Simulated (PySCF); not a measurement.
**BCl2 (SMILES Cl[B]Cl) at 6 levels**

We compute a comparison of 6 runs (UB3LYP/6-31G*, U-wB97M-V/def2-TZVP, UB3LYP/def2-TZVP, UBHLYP/def2-TZVP, UCAM-B3LYP/def2-TZVP, USCS-MP2/def2-TZVP) of BCl2. Input form: a Python script.

The results are computed with PySCF 2.14.0.

2 further runs of the same task are left out: 2 set aside as unsound or not needed. Runs told in other sessions of the task aren't counted.

## Step 1: The molecule

BCl2 has 3 atoms, charge 0, and is taken as a doublet. As SMILES, `Cl[B]Cl`. The coordinates come from a PBE0-D4/def2-TZVP relaxation.

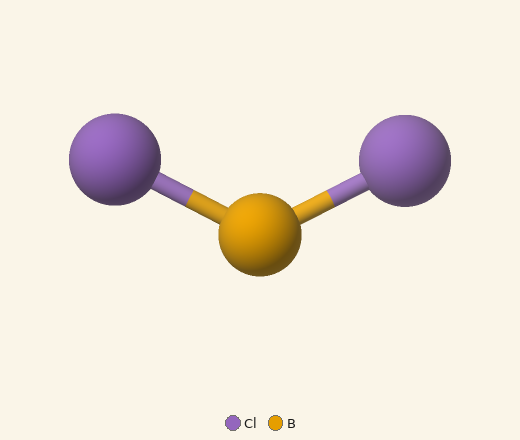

Viewed from a chosen angle; chlorine purple, boron amber.

## Step 2: The energy at UB3LYP/6-31G(d) (spherical functions) (run 1)

The input, geometry.xyz:

```xyz
3
BCl2
Cl     0.371500    -1.525600     0.030000
B     -0.463900    -0.050300    -0.256900
Cl     0.081500     1.511100     0.213700
```

The input, job.py:

```python
from pyscf import gto, dft

mol = gto.M(
    atom='geometry.xyz',
    verbose=4,
    max_memory=1860,
    spin=1,
    basis='6-31g*',
)

ks = dft.UKS(mol, xc='b3lyp')
ks.conv_tol = 1e-10
ks.grids.level = 5
ks.kernel()
if not ks.converged:
    ks = ks.newton().run(ks.mo_coeff, ks.mo_occ)

etot = ks.e_tot
print(f'total energy: {etot:.8f} hartree')
```

Started as:

```bash
$ OMP_NUM_THREADS=1 python job.py
```

Log:

```text
PySCF version 2.14.0

[... 93 lines left out ...]
converged SCF energy = -945.237683951008  <S^2> = 0.75198895  2S+1 = 2.001988
total energy: -945.23768395 hartree
```

Wall time 8.4 s (1 thread of Arm Neoverse V1, shared host); peak memory 0.29 GiB.

## Step 3: A single-point energy at U-wB97M-V/def2-TZVP (run 2)

The input, start.xyz:

```xyz
3
BCl2
Cl     0.371500    -1.525600     0.030000
B     -0.463900    -0.050300    -0.256900
Cl     0.081500     1.511100     0.213700
```

The input, run.py:

```python
# Cl[B]Cl
from pyscf import gto, dft

mol = gto.M(
    atom='start.xyz',
    spin=1,
    max_memory=1860,
    charge=0,
    basis='def2-tzvp',
    verbose=3,
)

mf = dft.UKS(mol, xc='wb97m-v')
mf.conv_tol = 1e-10
mf.grids.level = 5
mf.nlcgrids.level = 1
mf.kernel()
if not mf.converged:
    mf = mf.newton().run(mf.mo_coeff, mf.mo_occ)

e_tot = mf.e_tot
print('E(%s) = %.9f' % ('WB97M-V', e_tot))
```

Started as:

```bash
$ OMP_NUM_THREADS=1 python run.py
```

Log:

```text
converged SCF energy = -945.229336738501  <S^2> = 0.75217014  2S+1 = 2.002169
E(WB97M-V) = -945.229336739
```

Run time: 1.8 min. Hardware: 1 thread of Arm Neoverse V1, shared host; peak memory 0.59 GiB.

Runs 3 to 5 aren't shown in full; the table further down has their settings and results.

## Step 4: A single-point energy at USCS-MP2/def2-TZVP (run 6)

The input, job.py:

```python
from pyscf import gto, scf, mp

mol = gto.M(
    atom=[
    ('Cl', (0.371500, -1.525600, 0.030000)),
    ('B', (-0.463900, -0.050300, -0.256900)),
    ('Cl', (0.081500, 1.511100, 0.213700)),
],
    max_memory=1860,
    basis='def2-tzvp',
    spin=1,
    verbose=4,
)

myscf = scf.UHF(mol)
myscf.conv_tol = 1e-10
myscf.kernel()
if not myscf.converged:
    myscf = myscf.newton().run(myscf.mo_coeff, myscf.mo_occ)

pt = mp.MP2(myscf, frozen=11).run()
e_final = myscf.e_tot + 1.2 * pt.e_corr_os + pt.e_corr_ss / 3
print(f'total energy: {e_final:.8f} hartree')
```

Started as:

```bash
$ OMP_NUM_THREADS=1 python job.py
```

Log:

```text
PySCF version 2.14.0

[... 91 lines left out ...]
converged SCF energy = -943.734927727017  <S^2> = 0.75581139  2S+1 = 2.005803
[... 1 line left out ...]
******** <class 'pyscf.mp.ump2.UMP2'> ********
nocc = (np.int64(9), np.int64(8)), nmo = (94, 94)
frozen orbitals 11
E(UMP2) = -944.175194899881  E_corr = -0.440267172863855
E(SCS-UMP2) = -944.164166411862  E_corr = -0.429238684845125
E_corr(same-spin) = -0.114325295297885
E_corr(oppo-spin) = -0.325941877565969
total energy: -944.16416641 hartree
```

Run time: 5.4 s. Hardware: 1 thread of Arm Neoverse V1, shared host; peak memory 0.27 GiB.

## Step 5: The series

| run | level | nlc grid | integration grid | energy (Eh) | dipole moment (D) of the reference | HOMO energy (eV) | LUMO energy (eV) | wall time |
| --- | --- | --- | --- | --- | --- | --- | --- | --- |
| 1 | UB3LYP/6-31G* (spherical functions) | – | 5 | -945.237684 | 0.17 | -6.01 | -2.06 | 8.4 s |
| 2 | U-wB97M-V/def2-TZVP | 1 | 5 | -945.229337 | 0.33 | -8.25 | -0.46 | 1.8 min |
| 3 | UB3LYP/def2-TZVP | – | 5 | -945.318135 | 0.32 | -6.12 | -2.45 | 23 s |
| 4 | UBHLYP/def2-TZVP | – | 5 | -945.274974 | 0.18 | -7.59 | -1.24 | 21 s |
| 5 | UCAM-B3LYP/def2-TZVP | – | 5 | -945.295043 | 0.28 | -7.73 | -1.18 | 33 s |
| 6 | USCS-MP2/def2-TZVP | – | – | -944.164166 | 0.02 | -9.87 | 1.66 | 5.4 s |

## Step 6: Summary of results

| quantity | value |
| --- | --- |
| run 6: total energy | -944.16417 Eh |
| run 6: dipole moment (Hartree–Fock density) | 0.02 D |
| run 6: HOMO energy (Hartree–Fock orbitals) (highest over α and β) | -9.87 eV |
| run 6: LUMO energy (Hartree–Fock orbitals) (lowest over α and β) | 1.66 eV |
| run 6: correlation energy (11 core orbitals frozen) | -429.2 mEh |
| run 6: ⟨S²⟩ of the reference determinant | 0.756 |

**Reading.** Over runs 1, 2, 3, 4, 5 the dipole moment (its size) runs from 0.17 D (UB3LYP/6-31G*) to 0.33 D (U-wB97M-V/def2-TZVP). The two ends differ in method and basis. Totals of different functionals can't be ranked against each other. All runs together took 3.3 min, the longest 1.8 min.
